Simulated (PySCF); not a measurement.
# C2H5F3OSi: what the fields show

```yaml
atoms:
  - { symbol: O, position_ang: [1.7122, 0.9355, 1.1315] }
  - { symbol: Si, position_ang: [1.2783, 0.4146, -0.3327] }
  - { symbol: C, position_ang: [-0.1728, -0.8378, -0.2015] }
  - { symbol: C, position_ang: [-1.3926, -0.1878, 0.3617] }
  - { symbol: F, position_ang: [-1.1719, 0.3592, 1.5793] }
  - { symbol: F, position_ang: [-2.4286, -1.0309, 0.5285] }
  - { symbol: F, position_ang: [-1.8533, 0.8160, -0.4049] }
  - { symbol: H, position_ang: [1.1010, 1.2622, 1.7892] }
  - { symbol: H, position_ang: [0.8359, 1.5000, -1.2033] }
  - { symbol: H, position_ang: [2.4487, -0.3176, -0.7854] }
  - { symbol: H, position_ang: [-0.4388, -1.2428, -1.1747] }
  - { symbol: H, position_ang: [0.0830, -1.6714, 0.4511] }
```

Geometry: GFN2-xTB.

Method: PBE0/pcSseg-1, SCF density, gas phase, non-relativistic in PySCF.

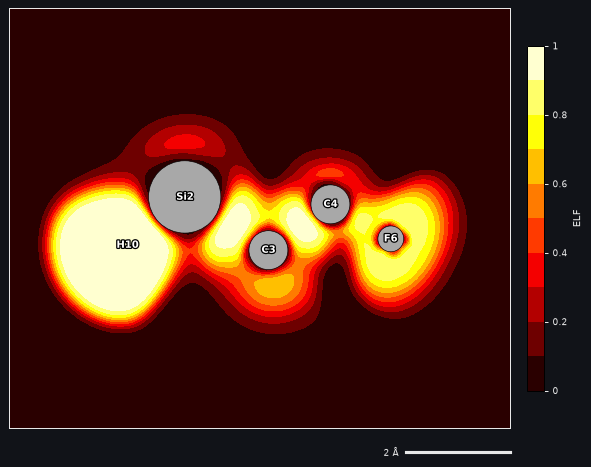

Figure 1. ELF on the plane of atoms C3, C4 and F6. Grey discs cover the atomic cores.

Read the bonding off the picture.

Answer.
- The section cuts through Si, C, F and H sites.
- C–F (1.35 Å): the ELF peaks at about 0.85 between the atoms: a shared but strongly polarised pair.
- C–C (1.49 Å): the ELF peaks at about 0.95 between the atoms, as expected for a shared electron pair.
- C–Si (1.92 Å): the ELF peaks at about 0.95 between the atoms: a shared electron pair.
- Si–H (1.45 Å): the ELF climbs to about 1 towards the hydrogen, as it does in any bond to H.
- The ELF also peaks beside F6, away from the bonds: lone-pair regions.

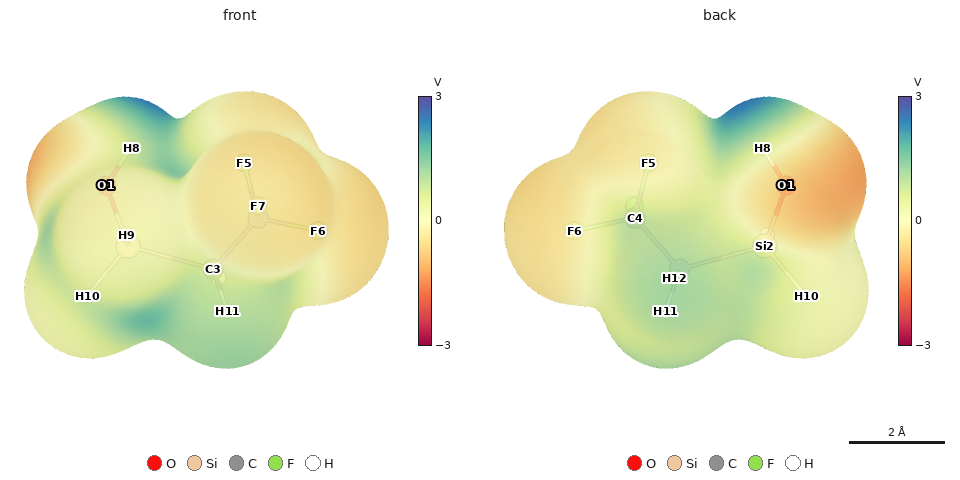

Figure 2. The molecular electrostatic potential painted on the density surface at 0.002 e/bohr³, seen from the front and from behind; red is negative and blue positive.

Where is the surface potential most negative and most positive?

Answer. The most negative region (about −1.3 V, or −30 kcal/mol for a unit charge) lies over O1, the most positive (about +2.4 V, or +55 kcal/mol for a unit charge) over H8. O1 is a likely acceptor of a hydrogen bond.

What dipole moment does the calculation give?

Answer. Its dipole moment is 1.13 D.

Timing: the PBE0/pcSseg-1 NMR shielding run behind this (12 atoms in its input) took 37 s of wall time on one thread of Arm Neoverse N1, with a peak memory of 0.71 GiB. The host was shared, so the time is rough.
